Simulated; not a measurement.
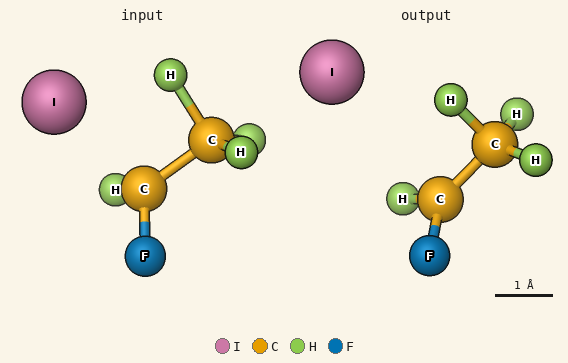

The structure of C2H4FI (coarse preliminary run) before (left) and after (right) a saddle-point search, at one scale.

The picture is a ball-and-stick view, seen at a tilt.

The reaction that was planned forms I1–H8 and breaks I1–C2, C5–H8 (atoms numbered from 1 in input order).

The calculation used an electronic-structure code, RKS PBE0-D4/def2-SVP.

Summarise the run.

The search converged after 16 steps with a largest force component of 0.0023 eV/Å and a curvature of −10.00 eV/Å² along the mode that it followed. The atom that moves furthest after the best rigid fit is the I atom (0.57 Å). By element the largest moves are I 0.57 Å, H 0.54 Å, C 0.31 Å, F 0.12 Å. Some distances before and after: C–I 2.495 → 3.165 Å, C–I 3.036 → 3.261 Å, C–H 1.381 → 1.211 Å, C–C 1.486 → 1.405 Å. Bond angles that change, for instance: H–C–H 116.4° → 103.4°, H–C–C 118.4° → 125.3°, H–C–H 112.5° → 116.4°.

Timing: the run behind this (8 atoms in its input) took 50 s on 4 threads (processor not recorded). The program was a development build.
